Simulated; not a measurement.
# C$_{2}$H$_{7}$Cl$_{2}$NSi: what the fields show

Input file:

```
crystal:
  periodic: [false, false, false]
  atoms:
    - {symbol: Si, position_ang: [-0.816574, -1.578334, -0.424758]}
    - {symbol: Cl, position_ang: [0.857065, -2.748623, -0.871470]}
    - {symbol: Cl, position_ang: [-1.665732, -1.139236, -2.268469]}
    - {symbol: H, position_ang: [-1.379069, -0.571982, 0.701174]}
    - {symbol: N, position_ang: [-0.219412, 0.069468, 0.146493]}
    - {symbol: C, position_ang: [0.741291, -0.021287, 1.231723]}
    - {symbol: C, position_ang: [-0.139122, 1.300153, -0.616952]}
    - {symbol: H, position_ang: [1.761377, -0.112659, 0.846816]}
    - {symbol: H, position_ang: [0.677641, 0.858573, 1.877632]}
    - {symbol: H, position_ang: [0.528490, -0.915562, 1.828300]}
    - {symbol: H, position_ang: [-0.947329, 1.339481, -1.345749]}
    - {symbol: H, position_ang: [0.813390, 1.357929, -1.156167]}
    - {symbol: H, position_ang: [-0.211917, 2.162181, 0.051427]}
basis:
  gaussian: {orbitals: def2-TZVPP}
hamiltonian: {xc: pbe0, dispersion: d4}
output: {orbitals: {seedname: orbitals}}
```

Launched as:

```sh
dft run in.yaml --threads 2 --pin off --events-out ev --progress --plain --max-ram 31744MiB --backend cpu
```

A transition-state structure; geometry: PBE0-D4/def2-TZVP.

Method: RKS PBE0-D4/def2-TZVPP.

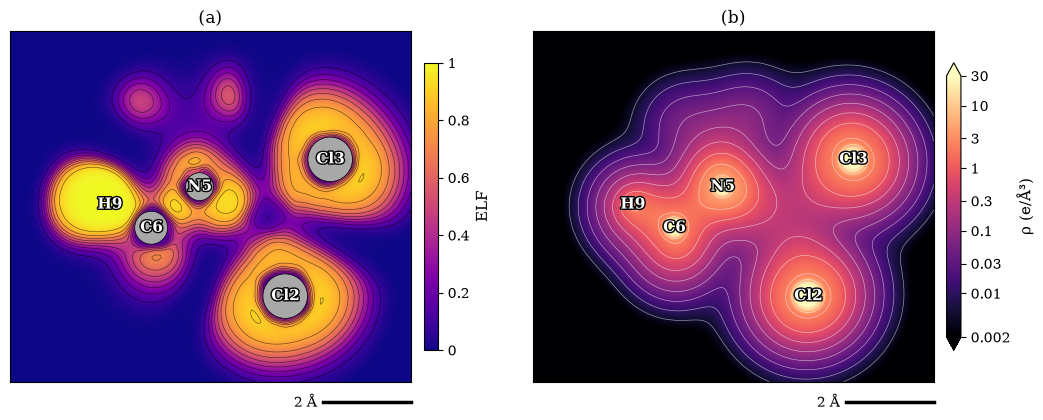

Figure 1. (a) electron localisation function; (b) electron density on the plane of atoms N5, C6 and H9. Grey discs cover the atomic cores in the ELF map.

**Read the bonding off the picture.**

The section cuts through Cl, N, C and H sites.
C–N (1.45 Å): the density is about 1.9 e/Å³ at the midpoint; the ELF peaks at about 0.90 between the atoms: a shared electron pair.
C–H (1.09 Å): the density is about 2 e/Å³ at the midpoint; the ELF climbs to about 1 towards the hydrogen, as it does in any bond to H (a covalent bond by its length).
The ELF also peaks beside Cl2 and Cl3, away from the bonds: lone-pair regions.

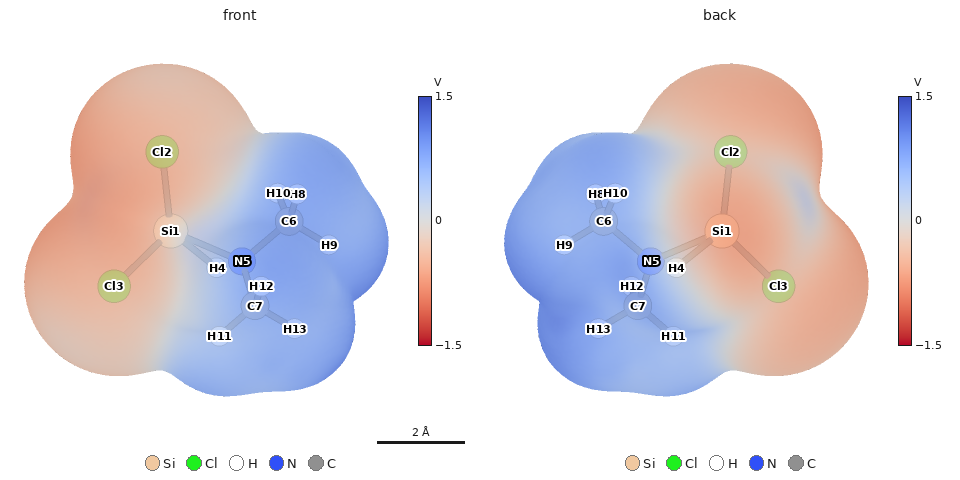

Figure 2. The electrostatic potential painted on the density surface at 0.001 e/bohr³, seen from the front and from behind; red is negative and blue positive.

**Where is the surface potential most negative and most positive?**

The most negative region (about −0.7 V) lies over Cl2 and Cl3, the most positive (about +1.0 V) over H9 and H13.

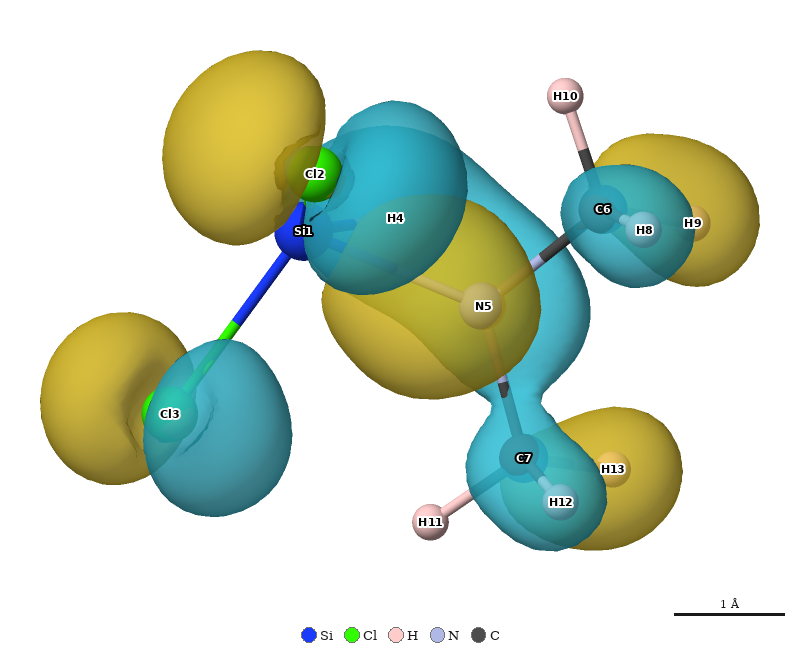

Figure 3. The HOMO−1 at ±0.1 Å⁻³ᐟ² (yellow and cyan are the two phases), seen at a tilt.

**What is the character of this orbital?**

It lies mainly on N5 (about 30 %), Cl2 (about 20 %), Cl3 (about 10 %), Si1 (about 10 %) and H4 (about 5 %). Its energy is −8.58 eV.

Cost: the PBE0-D4/def2-TZVPP run behind this (13 atoms in its input) took 9 s of wall time on 2 threads of AMD EPYC 7R13. The host was shared, so the time is rough. The program was a development build.
